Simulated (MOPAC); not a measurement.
# AlSi2NH7F (SMILES [F][AlH][N]([SiH3])[SiH3]): MNDO (COSMO dmso, electric field (0.5, 0.1, 0.2) V/angstrom)

What is the vertical singlet–triplet gap of AlSi2NH7F at MNDO (COSMO dmso, electric field (0.5, 0.1, 0.2) V/angstrom)? 

Program for the calculation: MOPAC 23.2.5.

3 further runs of the same task are left out: 3 set aside as unsound or not needed.

## (1) The structure to begin with

AlSi2NH7F: 12 atoms, total charge 0, spin state singlet. As SMILES, `[F][AlH][N]([SiH3])[SiH3]`. The shape comes from a force field and isn't a relaxed structure. This is one conformer, not always the lowest.

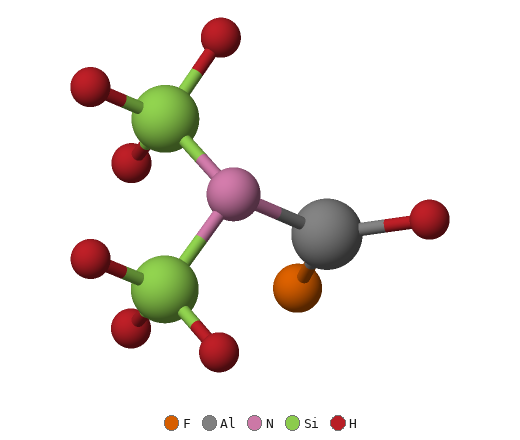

The structure, seen from a chosen angle (fluorine orange, aluminium grey, nitrogen pink, silicon green, hydrogen red).

## (2) The energy at MNDO (COSMO dmso, electric field (0.5, 0.1, 0.2) V/angstrom)

The input, input.mop:

```
MNDO PULAY EPS=46.8 DAMP=0.2 1SCF FIELD=(0.5,0.1,0.2) PRECISE PL ITRY=80 AUX(PRECISION=9) THREADS=1
energy of AlFH7NSi2

F
Al 1 r2
N 2 r3 1 a3
Si 3 r4 2 a4 1 d4
Si 3 r5 4 a5 2 d5
H 2 r6 1 a6 3 d6
H 4 r7 3 a7 5 d7
H 4 r8 7 a8 3 d8
H 4 r9 7 a9 8 d9
H 5 r10 3 a10 4 d10
H 5 r11 10 a11 3 d11
H 5 r12 11 a12 10 d12

r2 1.767958
r3 1.886731
a3 117.639890
r4 1.742564
a4 110.875080
d4 -58.973090
r5 1.813284
a5 107.070670
d5 -118.045920
r6 1.614086
a6 121.879840
d6 179.551460
r7 1.447681
a7 114.200560
d7 60.205030
r8 1.495547
a8 109.099780
d8 121.121970
r9 1.543308
a9 108.543970
d9 116.011610
r10 1.456882
a10 108.428580
d10 -177.842430
r11 1.455169
a11 111.747110
d11 119.013380
r12 1.481514
a12 111.030470
d12 -121.234890
```

Started as:

```bash
mopac input.mop
```

input.out:

```text
MOPAC v23.2.5
MNDO CALCULATION RESULTS

 *  MNDO       - The MNDO Hamiltonian to be used
 *  FIELD      - AN EXTERNAL ELECTRIC FIELD IS TO BE USED
 *  EPS=46.8   - USE COSMO IMPLICIT SOLVATION MODEL
 *  PULAY      - PULAY'S METHOD TO BE USED IN SCF
 *  PRECISE    - TIGHTER CRITERIA TO BE USED
 *  1SCF       - DO 1 SCF AND THEN STOP
 *  THREADS=1  - MULTI-THREADING NOT USED
 *  ITRY=      - DO A MAXIMUM OF    80 ITERATIONS FOR SCF
 *  DAMP=      - DAMP SCF OSCILLATIONS USING DAMP=  0.20
 *  AUX        - OUTPUT AUXILIARY INFORMATION
 *  PL         - MONITOR CONVERGENCE IN DENSITY MATRIX
MNDO PULAY EPS=46.8 DAMP=0.2 1SCF FIELD=(0.5,0.1,0.2) PRECISE PL ITRY=80 AUX(PRECISION=9) THREADS=1 SYMMETRY
 energy of AlFH7NSi2

  ATOM    CHEMICAL      BOND LENGTH      BOND ANGLE     TWIST ANGLE
 NUMBER    SYMBOL       (ANGSTROMS)      (DEGREES)       (DEGREES)
   (I)                     NA:I           NB:NA:I       NC:NB:NA:I       NA    NB    NC
     1       F          0.00000000       0.0000000       0.0000000        0     0     0
     2      Al          1.76795800  *    0.0000000       0.0000000        1     0     0
     3       N          1.88673100  *  117.6398900  *    0.0000000        2     1     0
     4      Si          1.74256400  *  110.8750800  *  -58.9730900  *     3     2     1
     5      Si          1.81328400  *  107.0706700  * -118.0459200  *     3     4     2
     6       H          1.61408600  *  121.8798400  *  179.5514600  *     2     1     3
     7       H          1.44768100  *  114.2005600  *   60.2050300  *     4     3     5
     8       H          1.49554700  *  109.0997800  *  121.1219700  *     4     7     3
     9       H          1.54330800  *  108.5439700  *  116.0116100  *     4     7     8
    10       H          1.45688200  *  108.4285800  * -177.8424300  *     5     3     4
    11       H          1.45516900  *  111.7471100  *  119.0133800  *     5    10     3
    12       H          1.48151400  *  111.0304700  * -121.2348900  *     5    11    10

          CARTESIAN COORDINATES

    NO.       ATOM           X           Y           Z

     1         F          0.0000      0.0000      0.0000
     2        Al          1.7680      0.0000      0.0000
     3         N          2.6432      1.6714      0.0000
     4        Si          2.1878      2.6108     -1.3952
     5        Si          2.1069      2.5978      1.4636
     6         H          2.6204     -1.3706      0.0107
     7         H          2.7890      3.9268     -1.4466
     8         H          0.6990      2.7526     -1.3954
     9         H          2.5632      1.8491     -2.6839
    10         H          2.5196      1.8619      2.6513
    11         H          0.6610      2.7482      1.3979
    12         H          2.7788      3.9181      1.4728

           Empirical Formula: H7 N F Al Si2  =    12 atoms

      MOLECULAR POINT GROUP   :   Cs

      RHF CALCULATION, NO. OF DOUBLY OCCUPIED LEVELS = 15

          THE ELECTRIC FIELD IS   0.50000   0.10000   0.20000 VOLTS/ANGSTROM

 ITERATION   1 PLS= 0.100E+01 0.000E+00 ENERGY     3458.515176 DELTAE 3358.5151756
 ITERATION   2 PLS= 0.115E+01 0.000E+00 ENERGY      -46.814549 DELTAE-3505.3297249
 ITERATION   3 PLS= 0.855E-01 0.000E+00 ENERGY      -75.013316 DELTAE  -28.1987670
 ITERATION   4 PLS= 0.421E-01 0.000E+00 ENERGY      -93.138238 DELTAE  -18.1249218
 ITERATION   5 PLS= 0.118E-01 0.000E+00 ENERGY      -85.063900 DELTAE    8.0743384
 ITERATION   6 PLS= 0.154E-03 0.000E+00 ENERGY      -85.313984 DELTAE   -0.2500838
 ITERATION   7 PLS= 0.378E-04 0.000E+00 ENERGY      -85.409395 DELTAE   -0.0954112
 ITERATION   8 PLS= 0.369E-05 0.000E+00 ENERGY      -85.420595 DELTAE   -0.0111999
 ITERATION   9 PLS= 0.478E-06 0.000E+00 ENERGY      -85.422171 DELTAE   -0.0015765
 ITERATION  10 PLS= 0.314E-07 0.000E+00 ENERGY      -85.422265 DELTAE   -0.0000938
 ITERATION  11 PLS= 0.127E-08 0.000E+00 ENERGY      -85.422268 DELTAE   -0.0000031
 ITERATION   1 PLS= 0.292E-10 0.000E+00 ENERGY      -96.821870 DELTAE -196.8218698
 ITERATION   2 PLS= 0.191E-01 0.000E+00 ENERGY      -97.329647 DELTAE   -0.5077767
 ITERATION   3 PLS= 0.780E-04 0.000E+00 ENERGY      -97.473586 DELTAE   -0.1439395
 ITERATION   4 PLS= 0.268E-04 0.000E+00 ENERGY      -97.555199 DELTAE   -0.0816134
 ITERATION   5 PLS= 0.150E-05 0.000E+00 ENERGY      -97.560056 DELTAE   -0.0048563
 ITERATION   6 PLS= 0.102E-06 0.000E+00 ENERGY      -97.560376 DELTAE   -0.0003197
 ITERATION   7 PLS= 0.777E-08 0.000E+00 ENERGY      -97.560399 DELTAE   -0.0000232
 ITERATION   8 PLS= 0.202E-09 0.000E+00 ENERGY      -97.560399 DELTAE   -0.0000005

 -------------------------------------------------------------------------------
 MNDO PULAY EPS=46.8 DAMP=0.2 1SCF FIELD=(0.5,0.1,0.2) PRECISE PL ITRY=80 AUX(PRECISION=9) THREADS=1 SYMMETRY
 energy of AlFH7NSi2

     1SCF WAS SPECIFIED, SO BFGS WAS NOT USED
     SCF FIELD WAS ACHIEVED

                              MNDO CALCULATION

          FINAL HEAT OF FORMATION =        -97.56040 KCAL/MOL =    -408.19271 KJ/MOL
          VAN DER WAALS AREA      =        162.24 SQUARE ANGSTROMS

          DIELECTRIC ENERGY       =         -0.56121 EV
          COSMO AREA              =        162.24 SQUARE ANGSTROMS
          COSMO VOLUME            =        169.88 CUBIC ANGSTROMS

          IONIZATION POTENTIAL    =         11.334087 EV
          HOMO LUMO ENERGIES (EV) =        -11.334 -0.817
          NO. OF FILLED LEVELS    =         15
          MOLECULAR WEIGHT        =        123.2129         POINT GROUP:  Cs

          MOLECULAR DIMENSIONS (Angstroms)

            Atom       Atom       Distance
            H     7    H     6     5.49674
            H    10    H     9     5.14744
            F     1    H    12     2.67389

          SCF CALCULATIONS        =          2

          WALL-CLOCK TIME         =      0.012 SECONDS
          COMPUTATION TIME        =      0.016 SECONDS

  ATOM    CHEMICAL      BOND LENGTH      BOND ANGLE     TWIST ANGLE
 NUMBER    SYMBOL       (ANGSTROMS)      (DEGREES)       (DEGREES)
   (I)                     NA:I           NB:NA:I       NC:NB:NA:I       NA    NB    NC
     1       F          0.00000000       0.0000000       0.0000000        0     0     0
     2      Al          1.76795800  *    0.0000000       0.0000000        1     0     0
     3       N          1.88673100  *  117.6398900  *    0.0000000        2     1     0
     4      Si          1.74256400  *  110.8750800  *  -58.9730900  *     3     2     1
     5      Si          1.81328400  *  107.0706700  * -118.0459200  *     3     4     2
     6       H          1.61408600  *  121.8798400  *  179.5514600  *     2     1     3
     7       H          1.44768100  *  114.2005600  *   60.2050300  *     4     3     5
     8       H          1.49554700  *  109.0997800  *  121.1219700  *     4     7     3
     9       H          1.54330800  *  108.5439700  *  116.0116100  *     4     7     8
    10       H          1.45688200  *  108.4285800  * -177.8424300  *     5     3     4
    11       H          1.45516900  *  111.7471100  *  119.0133800  *     5    10     3
    12       H          1.48151400  *  111.0304700  * -121.2348900  *     5    11    10

                             CARTESIAN COORDINATES

   1    F        0.000000000     0.000000000     0.000000000
   2   Al        1.767958000     0.000000000     0.000000000
   3    N        2.643236865     1.671418791     0.000000000
   4   Si        2.187836211     2.610819362    -1.395229768
   5   Si        2.106870049     2.597801563     1.463599830
   6    H        2.620420709    -1.370571347     0.010729737
   7    H        2.788995729     3.926778326    -1.446606001
   8    H        0.699023815     2.752588380    -1.395387495
   9    H        2.563207674     1.849079692    -2.683891292
  10    H        2.519645393     1.861877438     2.651260286
  11    H        0.660980615     2.748155365     1.397916516
  12    H        2.778823091     3.918133977     1.472827907

           Empirical Formula: H7 N F Al Si2  =    12 atoms

      MOLECULAR POINT GROUP   :   Cs

                  EIGENVALUES
 -41.05927 -33.43935 -20.48183 -19.66669 -15.76276 -14.98486 -14.67436 -14.53278
 -14.09797 -13.82142 -13.47340 -12.91928 -12.48515 -12.26903 -11.33409  -0.81709
  -0.52472   0.39812   0.48860   0.77134   0.86545   1.18431   1.44086   1.83930
   2.48375   2.54364   3.64616

              NET ATOMIC CHARGES AND DIPOLE CONTRIBUTIONS

  ATOM NO.   TYPE          CHARGE      No. of ELECS.   s-Pop       p-Pop
    1          F          -0.475038        7.4750     1.88352     5.59151
    2         Al           1.079605        1.9204     0.83777     1.08263
    3          N          -1.121195        6.1212     1.70925     4.41194
    4         Si           1.490757        2.5092     1.04094     1.46831
    5         Si           1.505727        2.4943     1.03786     1.45641
    6          H          -0.266891        1.2669     1.26689
    7          H          -0.394466        1.3945     1.39447
    8          H          -0.333633        1.3336     1.33363
    9          H          -0.364500        1.3645     1.36450
   10          H          -0.397737        1.3977     1.39774
   11          H          -0.311383        1.3114     1.31138
   12          H          -0.411248        1.4112     1.41125
 DIPOLE           X         Y         Z       TOTAL
 POINT-CHG.     0.294    -0.257     0.192     0.435
 HYBRID        -0.667     0.172    -0.008     0.688
 SUM           -0.372    -0.085     0.184     0.424

          ATOMIC ORBITAL ELECTRON POPULATIONS

     Atom    s        px        py        pz
    1  F   1.88352   1.69602   1.97096   1.92453
    2 Al   0.83777   0.43861   0.53073   0.11330
    3  N   1.70925   1.76921   1.31696   1.32577
    4 Si   1.04094   0.50063   0.46822   0.49946
    5 Si   1.03786   0.50799   0.45273   0.49568
    6  H   1.26689
    7  H   1.39447
    8  H   1.33363
    9  H   1.36450
   10  H   1.39774
   11  H   1.31138
   12  H   1.41125

 *                    *
 * JOB ENDED NORMALLY *
 *                    *

 TOTAL JOB TIME:             0.02 SECONDS

 == MOPAC DONE ==
```

Wall time 0.04 s (1 thread of Arm Neoverse N1, shared host).

(Continued in part 2 of 2.)
